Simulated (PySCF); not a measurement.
**C5H4ClF: a tour of settings**

Aim: see how C5H4ClF (`C#C/C(F)=C\CCl`) answers to the choice of functional, basis, grid and SCF options, and what happens with inputs that are wrong on purpose.

Computed with PySCF 2.14.0, with density-fitted response routines of our own, on a single molecule, in the gas phase or a continuum. Atoms count from 0, in the outputs and in this text.

### 1 Starting geometry

11 atoms, charge 0, multiplicity 1; geometry from: GFN2-xTB.

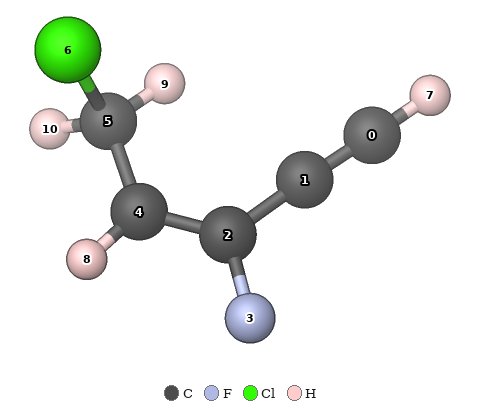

As it starts; carbon dark grey, fluorine light blue, chlorine green, hydrogen pink, atoms numbered.

### 2 Ultraviolet spectrum: HSE06/ANO-RCC-VDZP in water

Job settings and geometry (Å):

```
{"job": {"kind": "uv", "xc": "HSE06", "basis": "ANO-RCC-VDZP", "solvent": "water", "nstates": 1, "ntriplets": 0, "tda": false}, "charge": 0, "multiplicity": 1}
C      2.157672     1.329828    -0.308658
C      1.487106     0.346908    -0.146141
C      0.749124    -0.838931     0.069914
F      1.504098    -1.921733     0.355799
C     -0.577025    -0.964179    -0.002447
C     -1.484496     0.168777    -0.292826
Cl    -2.304044     0.685320     1.230982
H      2.724336     2.200914    -0.455384
H     -1.023771    -1.924820     0.204873
H     -0.945463     1.038986    -0.665384
H     -2.282111    -0.118400    -0.976770
```

With the program's defaults for keys left out, this is: TDDFT HSE06/ANO-RCC-VDZP, vertical, IEF-PCM water (non-equilibrium linear response), core orbitals frozen in the response.

Command:

```console
$ OMP_NUM_THREADS=1 python probes_run.py task.json out
```

One launch serves the whole session: the jobs run in the order shown.

Standard output:

```text
coarse grid: 10624 points
cycle   1  E = -752.1158934173  dE =  9.838e-01  |g| = 4.984e-01  |ddm| = 4.735e+00
cycle   2  E = -752.0758946384  dE =  4.000e-02  |g| = 6.834e-01  |ddm| = 8.705e-01
cycle   3  E = -752.1661670008  dE = -9.027e-02  |g| = 1.241e-01  |ddm| = 5.565e-01
cycle   4  E = -752.1693136821  dE = -3.147e-03  |g| = 5.713e-02  |ddm| = 1.542e-01
cycle   5  E = -752.1700786010  dE = -7.649e-04  |g| = 1.544e-02  |ddm| = 5.964e-02
cycle   6  E = -752.1701357712  dE = -5.717e-05  |g| = 3.522e-03  |ddm| = 1.605e-02
cycle   7  E = -752.1701392899  dE = -3.519e-06  |g| = 9.828e-04  |ddm| = 4.187e-03
final grid: 100880 points
cycle   8  E = -752.1787432356  dE = -3.349e-05  |g| = 7.048e-03  |ddm| = 4.016e-02
cycle   9  E = -752.1787294250  dE =  1.381e-05  |g| = 1.120e-02  |ddm| = 1.288e-02
cycle  10  E = -752.1787529101  dE = -2.349e-05  |g| = 7.111e-04  |ddm| = 7.849e-03
cycle  11  E = -752.1787530428  dE = -1.327e-07  |g| = 3.082e-04  |ddm| = 1.113e-03
cycle  12  E = -752.1787530665  dE = -2.369e-08  |g| = 9.393e-05  |ddm| = 4.230e-04
cycle  13  E = -752.1787530509  dE =  1.563e-08  |g| = 2.859e-05  |ddm| = 1.085e-04
cycle  14  E = -752.1787530511  dE = -1.739e-10  |g| = 1.387e-05  |ddm| = 3.621e-05
converged SCF energy = -752.1787530511

Static polarisability (au): isotropic 87.041, principal 56.527 79.565 125.029

Singlet excitations
state   eV       nm        f      main configurations
  1   5.3747    230.7   0.40991   H->L 0.90
```

Run time: 15 s. Hardware: 1 thread of Arm Neoverse V2, shared host; peak memory 0.72 GiB.

The orbitals next to the gap, with their largest atomic shares:

| orbital | eV | atoms |
| --- | --- | --- |
| HOMO−3 | -8.47 | Cl6 55 %, C0 15 %, C1 15 % |
| HOMO−2 | -8.39 | Cl6 51 %, C0 17 %, C1 17 % |
| HOMO−1 | -8.21 | Cl6 55 %, C0 14 %, C1 13 % |
| HOMO | -6.90 | C4 28 %, C0 20 %, C2 19 % |
| LUMO | -1.70 | C4 23 %, C2 21 %, C0 17 % |
| LUMO+1 | -0.16 | C0 32 %, C1 24 %, C2 12 % |
| LUMO+2 | 0.37 | C5 17 %, H10 16 %, H9 15 % |

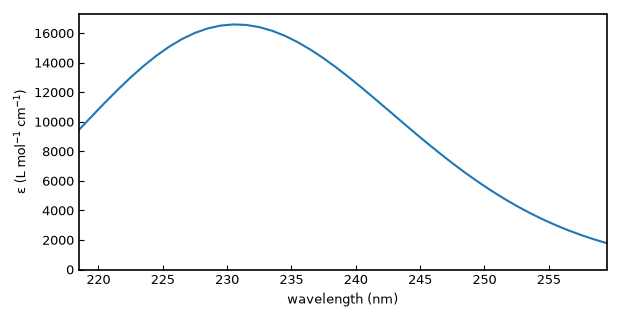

Absorption spectrum: each of the 1 states is a Gaussian band of 0.4 eV half-width at 1/e. Beyond the last state computed it falls off for lack of states.

Ground-state properties from the same run:

| property | computed |
| --- | --- |
| dipole moment (D) | 2.76 |
| polarisability (Å³) | 12.90 |
| HOMO–LUMO gap (eV) | 5.20 |
| −ε(HOMO) (eV) | 6.90 |

### 3 Nuclear shieldings: BLYP/pcSseg-1

The job, as its differences from that of step 2:

```diff
@@ -1,2 +1,2 @@
-{"job": {"kind": "uv", "xc": "HSE06", "basis": "ANO-RCC-VDZP", "solvent": "water", "nstates": 1, "ntriplets": 0, "tda": false}, "charge": 0, "multiplicity": 1}
+{"job": {"kind": "nmr", "xc": "BLYP", "basis": "pcSseg-1", "pop": true}, "charge": 0, "multiplicity": 1}
 C      2.157672     1.329828    -0.308658
```

Method: GIAO BLYP/pcSseg-1 NMR shielding, non-relativistic, gas phase.

Standard output:

```text
coarse grid: 10624 points
cycle   1  E = -752.6082495856  dE =  8.211e-01  |g| = 6.249e-01  |ddm| = 3.322e+00
cycle   2  E = -752.5067546981  dE =  1.015e-01  |g| = 9.772e-01  |ddm| = 1.697e+00
cycle   3  E = -752.6755688877  dE = -1.688e-01  |g| = 2.388e-01  |ddm| = 1.070e+00
cycle   4  E = -752.6870995286  dE = -1.153e-02  |g| = 1.109e-01  |ddm| = 2.546e-01
cycle   5  E = -752.6897841534  dE = -2.685e-03  |g| = 3.894e-02  |ddm| = 9.313e-02
cycle   6  E = -752.6901030409  dE = -3.189e-04  |g| = 1.491e-02  |ddm| = 4.355e-02
cycle   7  E = -752.6901634699  dE = -6.043e-05  |g| = 5.056e-03  |ddm| = 1.787e-02
cycle   8  E = -752.6901689439  dE = -5.474e-06  |g| = 1.469e-03  |ddm| = 6.141e-03
final grid: 100880 points
cycle   9  E = -752.7602069084  dE = -2.871e-05  |g| = 1.046e-02  |ddm| = 4.615e-02
cycle  10  E = -752.7601373180  dE =  6.959e-05  |g| = 2.184e-02  |ddm| = 2.940e-02
cycle  11  E = -752.7602263562  dE = -8.904e-05  |g| = 3.091e-03  |ddm| = 2.296e-02
cycle  12  E = -752.7602288038  dE = -2.448e-06  |g| = 1.085e-03  |ddm| = 4.130e-03
cycle  13  E = -752.7602291016  dE = -2.978e-07  |g| = 3.178e-04  |ddm| = 1.116e-03
cycle  14  E = -752.7602291170  dE = -1.546e-08  |g| = 2.044e-04  |ddm| = 3.469e-04
cycle  15  E = -752.7602291273  dE = -1.029e-08  |g| = 3.336e-05  |ddm| = 1.455e-04
cycle  16  E = -752.7602291276  dE = -2.592e-10  |g| = 1.102e-05  |ddm| = 4.085e-05
converged SCF energy = -752.7602291276

GIAO shielding tensors (ppm)
atom      isotropic    diamagn.    paramagn.     s11        s22        s33       span
  0 C       85.222     256.551    -171.329     21.798     40.836    193.031    171.233
  1 C      100.387     258.064    -157.678      3.592      8.711    288.857    285.265
  2 C       22.348     245.862    -223.514    -56.831     60.260     63.614    120.445
  3 F      249.263     472.973    -223.710    170.504    267.381    309.903    139.399
  4 C       53.740     258.305    -204.565    -48.259     68.918    140.561    188.820
  5 C      127.215     245.062    -117.847     96.460    126.938    158.248     61.788
  6 Cl     753.422    1145.920    -392.498    508.346    673.649   1078.270    569.925
  7 H       28.719      33.931      -5.212     25.121     25.529     35.507     10.386
  8 H       25.812      30.539      -4.726     22.939     25.476     29.021      6.082
  9 H       27.236      29.785      -2.548     22.862     26.006     32.840      9.978
 10 H       27.391      27.602      -0.211     21.653     26.855     33.665     12.012
```

Wall time 21 s (1 thread of Arm Neoverse V2, shared host); peak memory 0.66 GiB.

Shifts follow as δ = σ(reference) − σ, with reference shieldings (ppm) from runs at the same level and on the same kind of geometry: 1H TMS 31.80, 13C TMS 178.1, 19F CFCl3 138.5. The references are single molecules in the gas phase, so shifts against H2O, NH3, PH3, H3PO4 or CFCl3 are not on the usual liquid scales and can be off by tens of ppm. Atoms listed in one row are averaged.

| atoms | environment | σ (ppm) | δ (ppm) |
| --- | --- | --- | --- |
| C2 | fully substituted alkene carbon | 22.3 | 155.7 |
| C4 | alkene CH | 53.7 | 124.3 |
| C0 | terminal alkyne carbon | 85.2 | 92.8 |
| C1 | alkyne carbon | 100.4 | 77.7 |
| C5 | allylic sp3 CH2 bonded to Cl | 127.2 | 50.8 |
| H8 | hydrogen on an alkene CH | 25.81 | 5.99 |
| H9, H10 | hydrogen on an allylic sp3 CH2 bonded to Cl | 27.31 | 4.49 |
| H7 | hydrogen on a terminal alkyne carbon | 28.72 | 3.08 |
| F3 | vinylic fluorine | 249.3 | -110.8 |
| Cl6 | chlorine bonded to C | 753 | – |

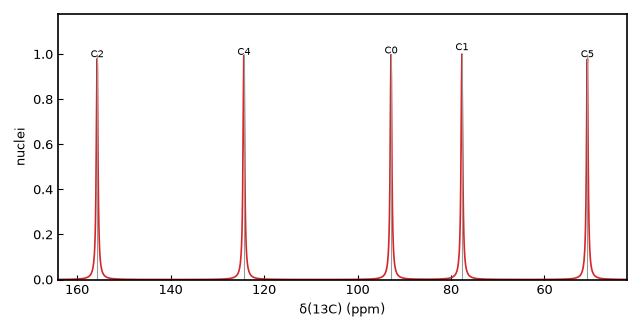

13C lines at the computed shifts, without couplings. Lines are broadened to a width of 0.42 ppm (Lorentzian).

Charges from the same density, by scheme (e):

| atoms | Mulliken | IAO | Hirshfeld | ESP fit |
| --- | --- | --- | --- | --- |
| C0 | -0.24 | -0.18 | -0.06 | -0.41 |
| C1 | 0.22 | -0.05 | -0.04 | 0.13 |
| C2 | 0.23 | 0.27 | 0.10 | 0.17 |
| F3 | -0.23 | -0.24 | -0.07 | -0.15 |
| C4 | -0.11 | -0.17 | -0.05 | -0.18 |
| C5 | -0.07 | -0.23 | -0.01 | -0.24 |
| Cl6 | -0.15 | -0.11 | -0.09 | -0.13 |

ESP fit charges:

| atom | value (e) |
| --- | --- |
| C0 | -0.41 |
| C1 | 0.13 |
| C2 | 0.17 |
| F3 | -0.15 |
| C4 | -0.18 |
| C5 | -0.24 |
| Cl6 | -0.13 |
| H7 | 0.31 |
| H8 | 0.17 |
| H9 | 0.16 |
| H10 | 0.17 |

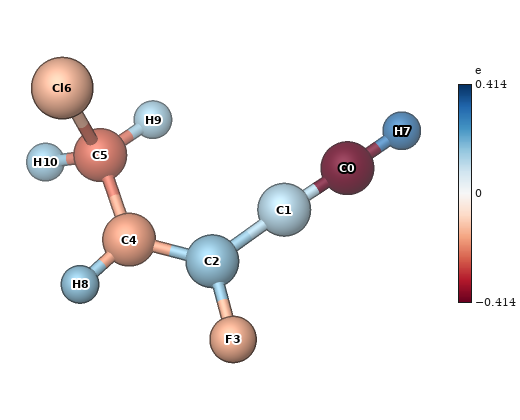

ESP fit charges, as colours on the atoms.

Mayer bond orders: C0–C1 2.36, C1–C2 1.07, C2–F3 1.00, C2–C4 1.78, C4–C5 1.07, C5–Cl6 0.98.

The fields below are evaluated on a grid from the run's orbitals.

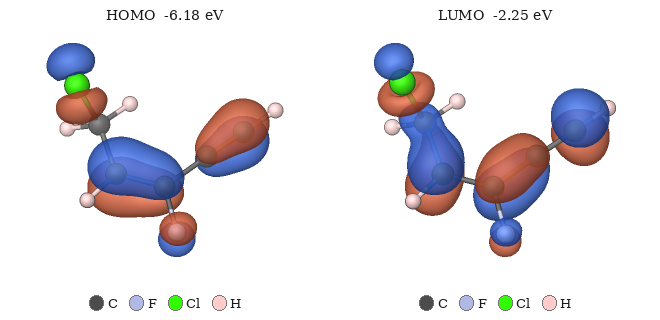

BLYP/pcSseg-1 orbitals near the gap, drawn at the value that encloses 70 % of each; the two colours are the two signs.

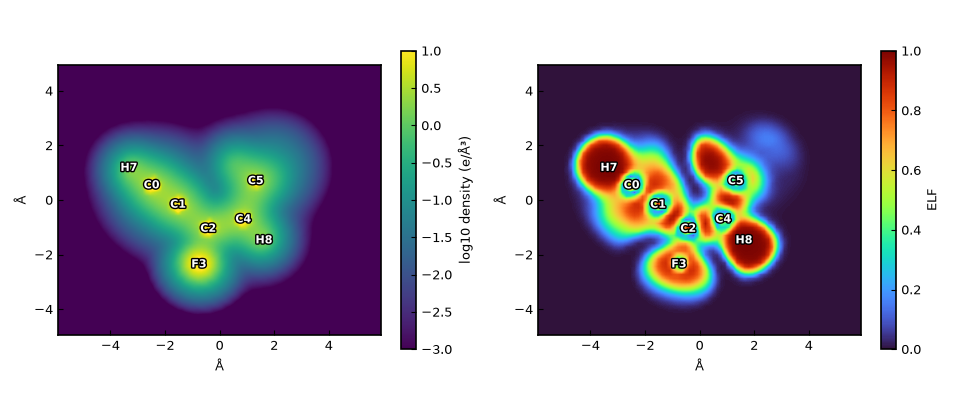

Density (left) and ELF (right) in a plane through or near 8 of the atoms.

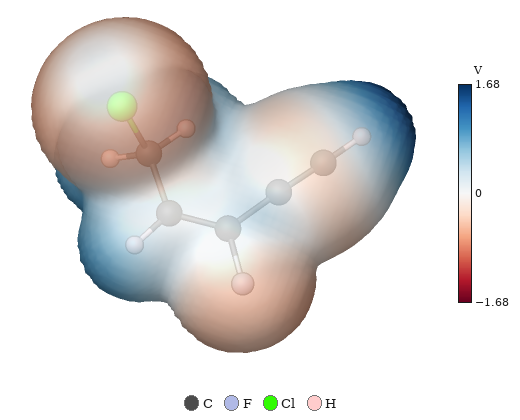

Electrostatic potential on the surface of density 0.002 e/bohr³; red is low, blue high. It runs from -0.70 V near Cl6 to 1.68 V near H7.

(Continued in part 2 of 2.)
